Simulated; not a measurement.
# K2Ru: a trial structure relaxed

Aim: relax K2Ru from this start, cubic Laves (C15) type (Fd-3m, No. 227), and see where it ends.

Program: an electronic-structure code. Level of theory: DFT PBE, scalar-relativistic, plane waves, PAW. These are calculated values, not measurements.

**1. The starting structure**

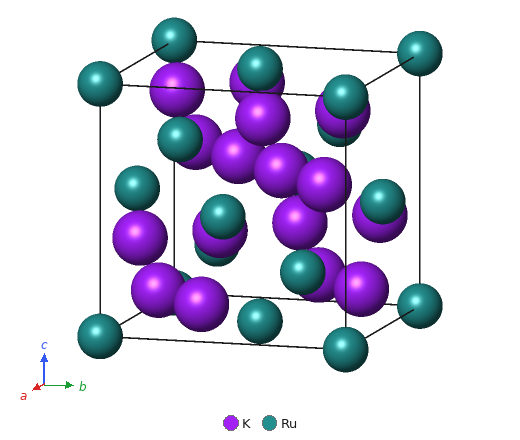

Start, viewed slightly off an axis; potassium purple, ruthenium teal. Atoms on the faces are drawn again on the opposite ones. The cell drawn here is the conventional one.

As a file:

```
CELL_PARAMETERS angstrom
0.00000 4.43119 4.43119
4.43119 0.00000 4.43119
4.43119 4.43119 0.00000
ATOMIC_POSITIONS crystal
K 0.62500 0.62500 0.62500
K 0.12500 0.62500 0.62500
K 0.62500 0.62500 0.12500
K 0.62500 0.12500 0.62500
Ru 0.00000 0.00000 0.00000
Ru 0.25000 0.25000 0.25000
```

**2. Probe: one point at the start**

Contents of input.yaml:

```yaml
crystal:
  lattice:
    - [0.0, 4.4311884881, 4.4311884881]
    - [4.4311884881, 0.0, 4.4311884881]
    - [4.4311884881, 4.4311884881, 0.0]
  atoms:
    - { symbol: K, position: [0.625, 0.625, 0.625] }
    - { symbol: K, position: [0.125, 0.625, 0.625] }
    - { symbol: K, position: [0.625, 0.625, 0.125] }
    - { symbol: K, position: [0.625, 0.125, 0.625] }
    - { symbol: Ru, position: [0.0, 0.0, 0.0] }
    - { symbol: Ru, position: [0.25, 0.25, 0.25] }
basis:
  ecutwfc: 420
kpoints:
  mp_grid: { grid: [4, 4, 4] }
hamiltonian:
  xc: pbe
scf:
  occupations: { method: gaussian, width: 0.1 }
  lower_state_search: "off"
output:
  forces: true
  stress: true
  eigenvalues: true
```

Command:

```console
$ dft run input.yaml --threads 1 --pin off --max-ram 2560MiB --backend cpu --events-out ev --progress --plain --runs-dir out
```

The log of the run, cut to the lines that bear on the results:

```text
[...]
SCF converged after 8 iterations
Free energy (F): -17897.888575 eV
[...]
E sigma→0 (E₀):  -17897.850272 eV
Entropy (-TS):   -0.076606 eV (-12.768 meV/atom)
Fermi energy:    7.617574 eV
[...]
--- Forces (eV/Å), atoms counted from 1 ---
  atom   1  K      0.00000000     0.00000000    -0.00000000
  atom   2  K     -0.00000000    -0.00000000    -0.00000000
  atom   3  K     -0.00000000     0.00000000     0.00000000
  atom   4  K     -0.00000000     0.00000000     0.00000000
  atom   5  Ru     0.00000000     0.00000000    -0.00000000
  atom   6  Ru     0.00000000     0.00000000    -0.00000000
[...]
--- Stress (GPa, compression-positive) ---
       -0.087062       0.000000       0.000000
        0.000000      -0.087062      -0.000000
       -0.000000      -0.000000      -0.087062
  P = ⅓ Tr σ = -0.0871 GPa (-0.871 kbar)
--- Band table (eV; the first three rows and the last of 8) ---
[...]
```

Run time: 3.5 s. Hardware: 1 thread of Intel Xeon Platinum 8488C (Sapphire Rapids), shared host; peak memory 0.45 GiB.

From the probe: pressure -0.1 GPa, largest force 0.00 eV/Å, gap on this mesh none (metal). By this gap the next run takes a mesh of 8×8×8.

**3. The relaxation**

input.yaml, as its differences from that of step 2:

```diff
@@ -15,3 +15,3 @@
 kpoints:
-  mp_grid: { grid: [4, 4, 4] }
+  mp_grid: { grid: [8, 8, 8] }
 hamiltonian:
@@ -20,3 +20,2 @@
   occupations: { method: gaussian, width: 0.1 }
-  lower_state_search: "off"
 output:
@@ -25 +24,6 @@
   eigenvalues: true
+relax:
+  adjacent_minimum: "off"
+  f_tol: 0.01
+  max_steps: 80
+  cell: { stress_tol: 0.05 }
```

Command:

```console
$ dft run input.yaml --threads 1 --pin off --max-ram 2560MiB --backend cpu --events-out ev --progress --plain --runs-dir out
```

The log of the run, cut to the lines that bear on the results:

```text
Warning: RAYON_NUM_THREADS=1 ignored (pool sized by the plan → 1); use --threads N
[...]
Pseudopotentials: kind: paw
Pseudopotential: K, paw, valence charge 9, recommended cutoff 420 eV (normal), K.paw
Pseudopotential: Ru, paw, valence charge 16, recommended cutoff 420 eV (normal), Ru.paw
Functional definition: PBE
[...]
Crystal: 6 atoms, lattice volume = 174.017 Å³
Basis set: ecut = 420 eV, 3479 PW (Γ), exchange–correlation on 90×90×90 points (8 copies of the dense FFT grid, shifted against one another)
Bands: 41, of which v1, the nominal top of the filled ones, is band 34 counted from 1 (33 counted from 0)
Symmetry: 48 space group operations
Space group: Fd-3m (ITA 227), of the structure as read, at distance tolerance 5.6e-5 Å
k-points: 29 of 512
[...]
SCF iter   1: F=—  HF=-17897.886602 eV  |F-HF|=—  |Δ(HF+E_count)|=         —  Δρ=5.57e-3  dr2=2.82e-2  ethr=1.77e-3  ⟨swp⟩=8.3  Hψ=4930  notcnv=0
[...]
       -0.000000      -0.047033       0.000000
       -0.000000      -0.000000      -0.047033
  P = ⅓ Tr σ = -0.0470 GPa (-0.470 kbar)
--- Band table (eV; the first three rows and the last of 29) ---
[...]
--- Relaxed structure (2 steps of the walk, 2 accepted, 1 SCFs on fresh bases) ---
  F+E_penalty+E_count = -17897.88870169 eV   max|allowed force component| = 1.126e-16 eV/Å   (the final SCF, on the basis selected at the relaxed cell)
  cell:  # Å, volume = 173.6885 Å³
    - [1.079158993783424e-36, 4.428401510558153, 4.428401510558153]
    - [4.428401510558153, 4.1682904880920167e-35, 4.428401510558153]
    - [4.428401510558153, 4.428401510558153, 2.3088404524058144e-35]
  atoms:
    - { symbol: K, position: [0.625, 0.625, 0.625] }
    - { symbol: K, position: [0.12499999999999989, 0.625, 0.625] }
    - { symbol: K, position: [0.625, 0.625, 0.12499999999999989] }
    - { symbol: K, position: [0.625, 0.12499999999999989, 0.625] }
    - { symbol: Ru, position: [6.516628808940908e-35, -7.324015443830678e-35, -4.6471891940442694e-35] }
    - { symbol: Ru, position: [0.25, 0.25, 0.25] }
```

Run time: 34 s. Hardware: 1 thread of Intel Xeon Platinum 8488C (Sapphire Rapids), shared host; peak memory 0.55 GiB.

Relaxation path:

| step | E - E(step 1) (eV/cell) | largest force component (eV/Å) | pressure (GPa) | volume (Å³) |
| --- | --- | --- | --- | --- |
| 1 | 0.0000 | 0.0000 | -0.07 | 174.02 |
| 2 | -0.0001 | 0.0000 | -0.05 | 173.69 |
| 3 | -0.0001 | 0.0000 | -0.05 | 173.69 |

Step 1 is the start. Step 3 repeats the geometry before it on a plane-wave basis chosen anew for that cell, so its energy need not be comparable with the rows above.

Lengths and angles in the start's conventional setting:

|  | before | after | change |
| --- | --- | --- | --- |
| a (Å) | 8.862 | 8.857 | -0.1 % |
| b (Å) | 8.862 | 8.857 | -0.1 % |
| c (Å) | 8.862 | 8.857 | -0.1 % |
| volume (Å³/atom) | 29.00 | 28.95 | -0.2 % |
| shortest distance (Å) | 3.133 | 3.131 | -0.1 % |
| space group (0.01 Å) | Fd-3m | Fd-3m | same |

Forces and stress were held to the start's 48 operations: a distortion of lower symmetry was not tested.

**4. Changed: n_extra_bands 16**

input.yaml, as its differences from that of step 3:

```diff
@@ -20,6 +20,7 @@
   occupations: { method: gaussian, width: 0.1 }
+  n_extra_bands: 16
 output:
   forces: true
+  eigenvalues: true
   stress: true
-  eigenvalues: true
 relax:
```

Command:

```console
$ dft run input.yaml --threads 1 --pin off --max-ram 2560MiB --backend cpu --events-out ev --progress --plain --runs-dir out
```

The log of the run, cut to the lines that bear on the results:

```text
Warning: RAYON_NUM_THREADS=1 ignored (pool sized by the plan → 1); use --threads N
scf.n_extra_bands = 16 over 34 filled bands (N_el = 68.0): the run solves 50 bands
[...]
Pseudopotentials: kind: paw
Pseudopotential: K, paw, valence charge 9, recommended cutoff 420 eV (normal), K.paw
Pseudopotential: Ru, paw, valence charge 16, recommended cutoff 420 eV (normal), Ru.paw
Functional definition: PBE
[...]
Crystal: 6 atoms, lattice volume = 174.017 Å³
Basis set: ecut = 420 eV, 3479 PW (Γ), exchange–correlation on 90×90×90 points (8 copies of the dense FFT grid, shifted against one another)
Bands: 50, of which v1, the nominal top of the filled ones, is band 34 counted from 1 (33 counted from 0)
Symmetry: 48 space group operations
Space group: Fd-3m (ITA 227), of the structure as read, at distance tolerance 5.6e-5 Å
k-points: 29 of 512
[...]
       -0.000000      -0.000000      -0.047015
  P = ⅓ Tr σ = -0.0470 GPa (-0.470 kbar)
--- Band table (eV; the first three rows and the last of 29) ---
[...]
--- Relaxed structure (2 steps of the walk, 2 accepted, 1 SCFs on fresh bases) ---
  F+E_penalty+E_count = -17897.88870177 eV   max|allowed force component| = 6.862e-17 eV/Å   (the final SCF, on the basis selected at the relaxed cell)
  cell:  # Å, volume = 173.6882 Å³
    - [-4.6176809048116287e-35, 4.428399586534818, 4.428399586534818]
    - [4.428399586534818, 1.751534136307859e-35, 4.428399586534818]
    - [4.428399586534818, 4.428399586534818, 3.184607520559744e-35]
  atoms:
    - { symbol: K, position: [0.6249999999999999, 0.6249999999999999, 0.6249999999999999] }
    - { symbol: K, position: [0.125, 0.6249999999999999, 0.6249999999999998] }
    - { symbol: K, position: [0.6249999999999999, 0.6249999999999999, 0.125] }
    - { symbol: K, position: [0.6249999999999999, 0.125, 0.6249999999999998] }
    - { symbol: Ru, position: [1.9887555136274283e-35, -1.8142619067879338e-35, -9.323617857342722e-36] }
    - { symbol: Ru, position: [0.25, 0.25, 0.25] }
```

Run time: 36 s. Hardware: 1 thread of Intel Xeon Platinum 8488C (Sapphire Rapids), shared host; peak memory 0.58 GiB.

```
    run     ending  energy change  pressure (GPa)  gap (eV)  force (eV/Å)  cycles  time
 step 3  converged              0             0.0      0.00          0.00       -  34 s
variant  converged   0.0 meV/atom             0.0      0.00          0.00       -  36 s
```

The changed band count doesn't alter the result here (within 0.5 meV/atom).

**5. Results**

Formation energies count from the elements, computed with the same settings in runs not shown here.

```
                          quantity                                                                      value
               cell (conventional)  a = 8.857 Å, b = 8.857 Å, c = 8.857 Å, α = 90.00°, β = 90.00°, γ = 90.00°
                       space group                                                            Fd-3m (No. 227)
                            volume                                                              28.95 Å³/atom
                   gap on the mesh                                                               none (metal)
formation energy from the elements                                                             +1.778 eV/atom
```

**Reading.** The space group stayed Fd-3m, and from the first guess the volume went from 29.00 to 28.95 Å³/atom. The formation energy of +1.78 eV/atom is positive, so the elements lie lower than this structure; another structure of the compound can lie lower.
